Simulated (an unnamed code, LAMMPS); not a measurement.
# Liquid K2CO3 at 1100 K (96 atoms): from LDA to hybrid functionals, part 4 of 4

Wanted: a ladder of functionals for liquid K2CO3 at 1100 K (96 atoms) at one geometry.

unnamed code; Kohn-Sham DFT, PBE, PAW (set soft_2), plane waves.

The cell: 16 C, 48 O and 32 K. The starting topology of bonds comes from the classical model. Sampling is at Γ alone, for a cell whose shortest periodic width is 12 Å.

So far. Step 10 (Functional B3LYP): Forces differ from the reference by 316 meV/Å r.m.s., 14 % of their size; the pressure by -1.3 GPa and the gap by +1.8 eV. Step 11 (Functional PBE0, support functions): Forces differ from the reference by 424 meV/Å r.m.s., 19 % of their size; the pressure by -2.2 GPa and the gap by +2.2 eV. The two runs also began from different starting densities, which bears on cycles and time. Against plane waves with the same functional the forces differ by 6.2 meV/Å r.m.s.

**12. All settings compared**

Each row is set against the plane-wave reference (Kohn-Sham DFT, PBE, PAW (set soft_2), plane waves; r.m.s. force component 2.28 eV/Å). Times are for 1 × NVIDIA H100 80GB HBM3 with 6 threads of AMD EPYC 7R13 (Zen 3), shared host. The reference's time includes grids, which some other runs skip.

```tsv
run	Δ force, r.m.s. (meV/Å)	share of r.m.s. force (%)	Δ pressure (GPa)	Δ gap (eV)	cycles	time	host memory (GiB)	planned on the GPU (GiB)
reference	-	-	-	-	10	3.1 s	1.3	5
functional HSE06	417	18.3	-2.15	1.43	18	52 s	4.7	5.6
functional r2SCAN (500 eV)	228	9.98	-1.99	0.568	11	7 s	1.6	5.8
functional LDA	318	14.0	-4.11	-0.106	11	4.6 s	1.2	5
functional HSE06, support functions	422	18.5	-2.17	1.44	17	25 s	2.2	11
functional PBE0	419	18.4	-2.19	2.20	19	52 s	4.7	5.6
functional PBEsol	116	5.08	-1.60	0.0697	11	3.2 s	1.2	5
functional B3LYP	316	13.9	-1.28	1.80	19	49 s	4.7	5.6
functional PBE0, support functions	424	18.6	-2.21	2.20	16	60 s	2.3	16
```

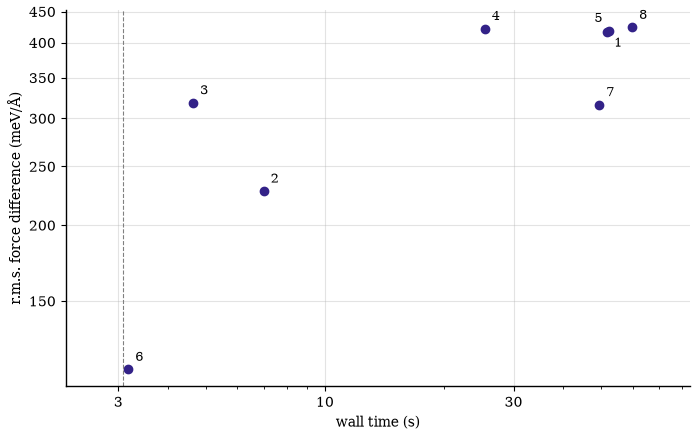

Force difference from the reference against wall time; the dashed line marks the reference's time. Points: 1 functional HSE06; 2 functional r2SCAN (500 eV); 3 functional LDA; 4 functional HSE06, support functions; 5 functional PBE0; 6 functional PBEsol; 7 functional B3LYP; 8 functional PBE0, support functions.

**13. The reference in detail**

With the settings judged, the reference run is read for its physics.

Length of the force by element:

```tsv
element	coordination	atoms	mean length of the force (eV/Å)	spread	least	most
C	all	16	4.57	2.49	1.33	9.40
K	all	32	0.573	0.295	0.176	1.51
O	all	48	3.68	2.88	1.08	13.7
```

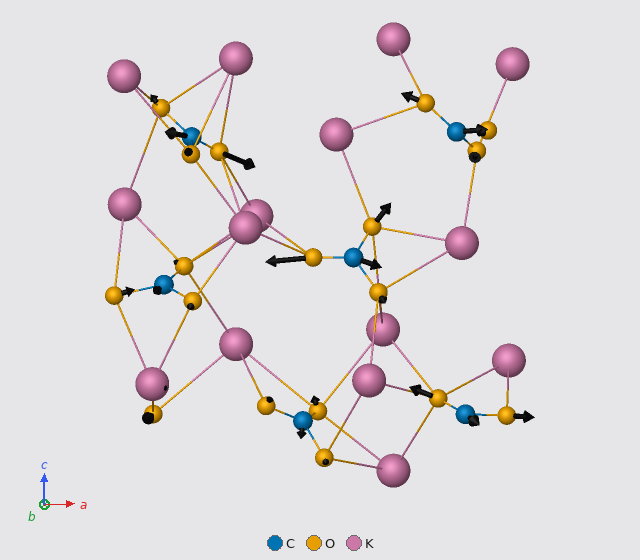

Forces as arrows; the longest in the cell is 13.7 eV/Å. Drawn is a slice 5 Å thick, seen along the normal of the ac plane.

Löwdin charges by element (they lack the spilled electrons, 0.056 e an atom on average):

```tsv
element	coordination	atoms	mean charge (e)	spread	least	most
C	all	16	0.651	0.0245	0.608	0.692
K	all	32	0.844	0.012	0.813	0.868
O	all	48	-0.667	0.0416	-0.758	-0.577
```

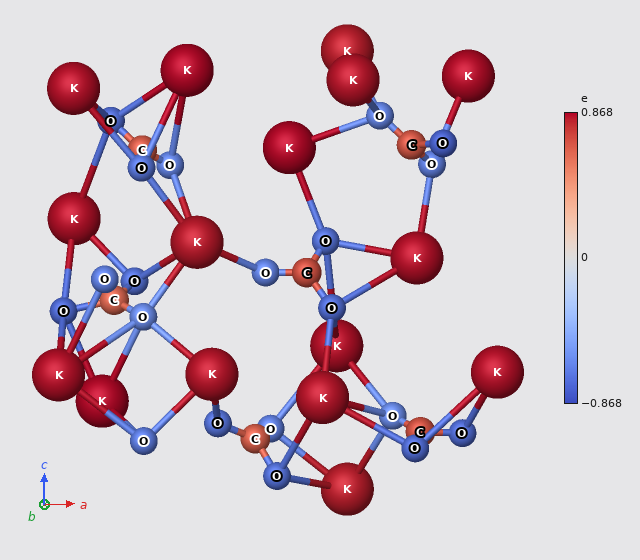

Atoms coloured by Löwdin charge. Drawn is a slice 5 Å thick, seen along the normal of the ac plane.

States in the cell by windows of 1 eV, zero at the Fermi level; the larger projections on atomic orbitals stand beside the total:

```tsv
from (eV)	to (eV)	total	O p	K s	C p	O s
-10	-9	0.0	0.0	0.0	0.0	0.0
-9	-8	29.2	16.2	0.9	0.2	8.5
-8	-7	31.0	18.9	0.4	7.4	3.4
-7	-6	65.8	42.1	0.6	13.9	7.6
-6	-5	1.9	1.3	0.0	0.2	0.3
-5	-4	0.0	0.0	0.0	0.0	0.0
-4	-3	39.5	37.5	0.9	0.1	0.1
-3	-2	81.9	78.8	1.0	0.2	0.1
-2	-1	24.6	23.9	0.1	0.0	0.0
-1	0	13.6	13.3	0.1	0.0	0.0
0	1	0.4	0.4	0.0	0.0	0.0
1	2	3.8	0.2	3.0	0.0	0.2
2	3	12.1	0.9	7.9	0.7	0.6
3	4	31.7	4.4	12.7	4.4	0.8
4	5	48.5	5.2	10.8	5.3	0.7
```

The curve was stored every 0.10 eV, coarse against its broadening of 0.08 eV, so these counts are rough.

With fixed occupations the program's Fermi level is the highest filled level; weight inside the gap is the broadening of levels at its edges.

Between -26 and -10 eV lie 288 more states.

The stored curve holds about 576 of the 640 electrons; the rest, give or take the few that broadening carries across the Fermi level, lie in deeper levels below its range.

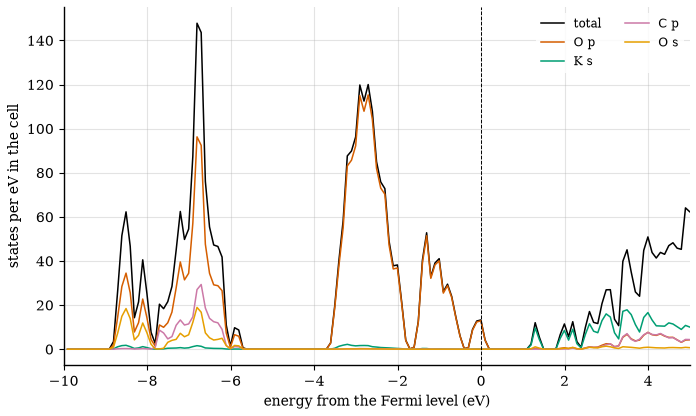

Total and projected density of states, with the broadening of the input.

The levels nearest the highest filled one (over half full), pooled over k-points and spins:

```tsv
level less the highest filled one (eV)	occupation
-0.836	2
-0.762	2
-0.723	2
-0.583	2
-0.152	2
0	2
1.31	0
1.97	0
2.19	0
2.54	0
2.66	0
2.84	0
```

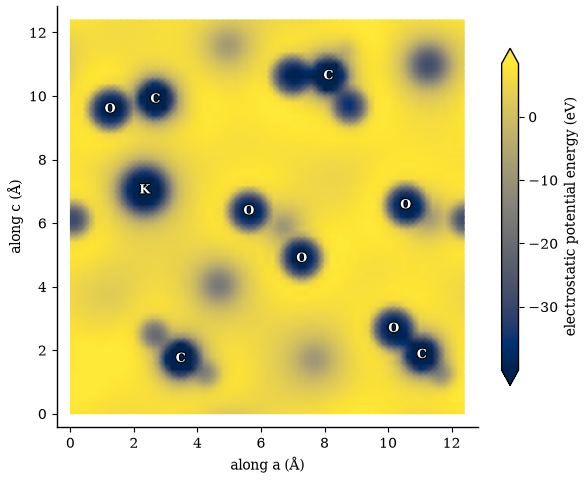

Electrostatic potential energy in the ac plane at fractional y = 0.543, with atoms of C and O and K within 0.2 Å of it. With pseudopotentials it is smooth inside the atoms' cores, unlike the true potential. The map starts off the cell's origin, so that atoms lie inside it.

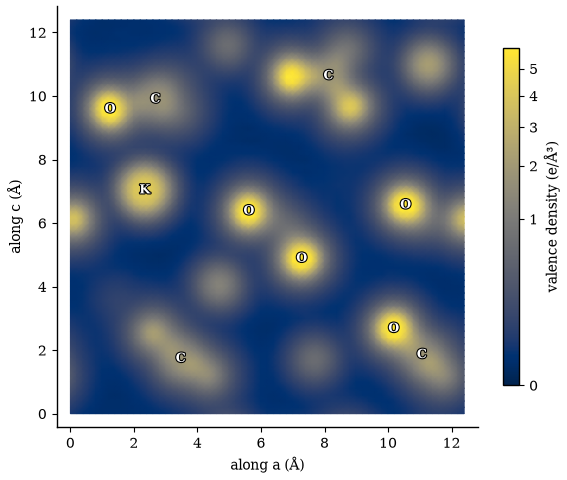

Valence density in the ac plane at fractional y = 0.543, with atoms of C and O and K within 0.2 Å of it. It is the smooth field of the valence electrons, not physical close to the nuclei. The map starts off the cell's origin, so that atoms lie inside it. The colour scale is stretched toward low values.

Mean Löwdin charges: C +0.65, K +0.84, O -0.67 e (they miss 0.84 % of the electrons, so they add up to more than the cell's charge). The largest share in the top eV of filled states is O p (99 % of the projected weight), and in the lowest eV of empty states K s (84 % of the projected weight).

**14. Distances and neighbours**

These statistics describe the geometry on which the runs were made.

Density 1.93 g/cm³, 19.84 Å³ an atom.

g(r), total and by pair (bins of 0.2 Å):

```tsv
r (Å)	total	O-O	O-K	O-C	K-K	K-C	C-C
1.10	0.48	0.00	0.00	2.86	0.00	0.00	0.00
1.30	4.31	0.00	0.00	25.85	0.00	0.00	0.00
1.50	0.08	0.00	0.00	0.45	0.00	0.00	0.00
1.70	0.00	0.00	0.00	0.00	0.00	0.00	0.00
1.90	0.00	0.00	0.00	0.00	0.00	0.00	0.00
2.10	0.90	3.60	0.00	0.00	0.00	0.00	0.00
2.30	0.70	2.83	0.00	0.00	0.00	0.00	0.00
2.50	0.44	0.11	1.24	0.00	0.00	0.00	0.00
2.70	1.11	0.09	3.15	0.00	0.19	0.20	0.00
2.90	1.27	0.00	3.17	0.00	0.17	1.76	0.00
3.10	1.02	0.20	1.94	0.00	0.63	2.31	0.00
3.30	0.99	0.12	1.23	0.19	1.23	3.40	0.00
3.50	0.95	0.75	1.12	0.08	1.31	2.06	0.00
3.70	0.97	1.10	0.65	0.29	1.60	2.28	0.00
3.90	1.03	0.99	0.71	0.64	1.47	2.35	0.37
4.10	0.89	0.98	0.67	0.65	1.12	1.60	0.37
4.30	1.08	0.81	1.33	1.33	1.20	0.56	0.62
4.50	1.04	1.00	0.97	1.52	1.10	0.58	0.88
4.70	1.21	1.31	1.16	1.87	0.88	0.14	2.38
4.90	0.96	1.19	0.70	1.52	0.87	0.37	1.48
5.10	0.95	1.17	0.68	1.52	0.96	0.34	1.14
5.30	0.94	1.33	0.76	1.09	0.89	0.16	2.10
5.50	1.02	1.56	0.64	1.07	1.17	0.39	2.33
5.70	1.14	1.50	0.88	1.46	1.00	0.50	2.38
5.90	0.91	1.12	0.72	0.97	1.23	0.59	0.86
6.10	1.01	0.80	1.02	1.22	1.11	1.06	0.80
```

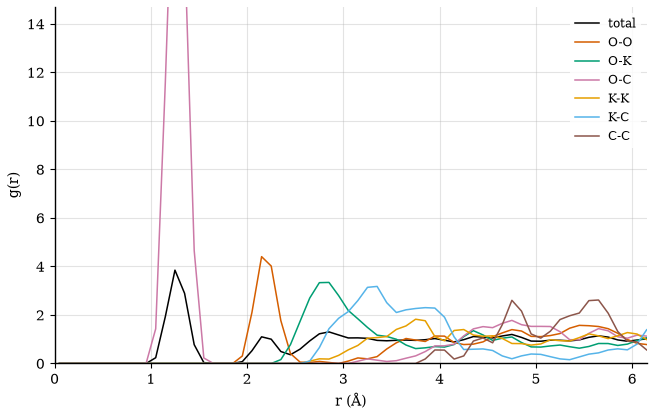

Pair distribution functions, lightly smoothed, with peaks cut at 14.

Bonds by pair of elements; cutoffs follow the first minimum of g(r), held within bounds set by covalent radii, and pairs that aren't listed don't count as bonded:

```tsv
pair A-B	cutoff (Å)	bonds	mean length (Å)	spread (Å)	shortest (Å)	B about A	A about B
O-K	3.38	181	2.92	0.233	2.46	3.77	5.66
O-C	1.73	48	1.28	0.055	1.15	1	3
```

The cutoff for O-K falls short of the minimum of g(r), so counts run low and odd coordinations can be artefacts.

How many atoms have how many bonded neighbours:

```tsv
element	mean	2	3	4	5	6	7	8
C	3	0	16	0	0	0	0	0
K	5.66	1	3	3	5	10	7	3
O	4.77	0	2	18	18	9	1	0
```

For some of the pairs, g(r) has its first main peak near 2.2 Å (O-O), 2.8 Å (O-K), 1.3 Å (O-C), 3.8 Å (K-K) and 3.3 Å (K-C).

Local excerpt of 14 atoms (numbers count through the whole input) about O44, which bears the longest force; x, y, z are measured from there.

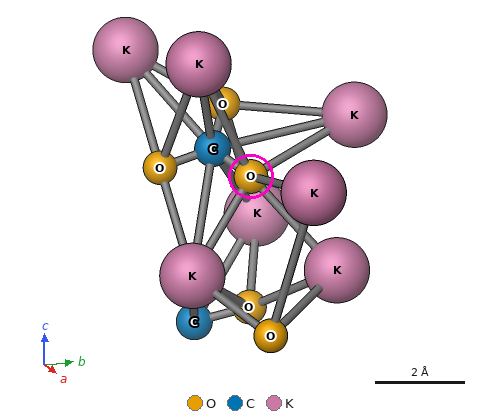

The atoms of the table, within 4.2 Å (arrows a, b, c point along x, y, z); some may hide others; the central atom is ringed.

```tsv
atom	x	y	z	distance (Å)	bonds	Löwdin charge (e)	Fx	Fy	Fz (eV/Å)
O44	0.00	0.00	0.00	0.00	6	-0.61	9.96	8.12	-4.76
C41	-0.83	-0.63	0.48	1.15	3	0.65	-6.88	-5.68	1.77
O43	-0.94	-1.84	0.09	2.07	4	-0.67	-0.78	-2.49	0.78
O42	-1.68	-0.09	1.27	2.11	6	-0.71	-1.70	1.07	2.27
K81	0.65	-1.59	-2.05	2.67	5	0.83	-0.50	-0.46	-0.03
K83	1.18	1.68	-2.00	2.87	5	0.84	0.29	0.25	-0.11
K69	-0.48	2.63	1.14	2.91	7	0.83	0.26	-0.11	0.25
K89	0.38	-1.46	2.81	3.19	7	0.86	0.40	-0.40	0.39
K72	-2.63	1.14	-1.60	3.29	7	0.84	-0.27	-0.07	0.64
K70	3.38	0.26	0.45	3.42	4	0.86	0.35	0.15	-0.19
O36	-0.98	0.40	-3.31	3.48	5	-0.69	-1.18	0.07	0.60
O11	2.66	-0.42	-3.02	4.05	3	-0.62	-12.38	-0.88	-1.02
C33	-1.63	-0.67	-3.75	4.14	3	0.61	-1.70	2.42	-1.79
K88	-2.87	-2.02	2.36	4.23	6	0.84	-0.28	0.02	-0.34
```

The column of bonds counts only the pairs O-K within 3.38 Å, O-C within 1.73 Å; other neighbours, such as metal atoms beside each other in a compound, aren't counted, and periodic images can show an atom twice.

**15. Summary of results**

| Property | Result |
| --- | --- |
| free energy per atom | -838.4331 eV/atom |
| pressure | 3.431 GPa |
| r.m.s. force component | 2.28 eV/Å |
| gap (highest filled to lowest empty level) | 1.312 eV |
| wall time of the 9 DFT runs | 4.3 min |

In order of size, the gap is 1.21 eV (LDA), 1.31 eV (PBE), 1.38 eV (PBEsol), 1.88 eV (r2SCAN), 2.75 eV (HSE06), 3.11 eV (B3LYP) and 3.51 eV (PBE0). Among the changes of functional, dispersion, potentials or spin set against this reference that can be judged, functional PBE0 moves the forces most, by 419 meV/Å r.m.s. (18 %). Left aside here: functional HSE06, support functions (422 meV/Å) and functional PBE0, support functions (424 meV/Å). The gap changes by +1.43 eV with HSE06.

The highest filled and lowest empty levels differ by 1.31 eV (at Γ alone); a semilocal functional tends to put such gaps too low. In a disordered cell it changes from sample to sample and from frame to frame.

What to keep in mind: The force components of 2.3 eV/Å r.m.s. reflect the temperature of the frame as well as the gap between the generating potential and DFT. The pressure of 3.4 GPa is that of one thermal frame, in which the classical model's bond lengths enter as well as the volume, without the kinetic term.

[Logs are printed without paths, hosts, clocks, repeated set-up lines and the standing remarks that a program may print on its own settings, such as how far it seeks lower states.]

[Hosts, paths, dates, database ids (printed as entryN), source tags and the programs' standing remarks are cut or masked in the printed files.]
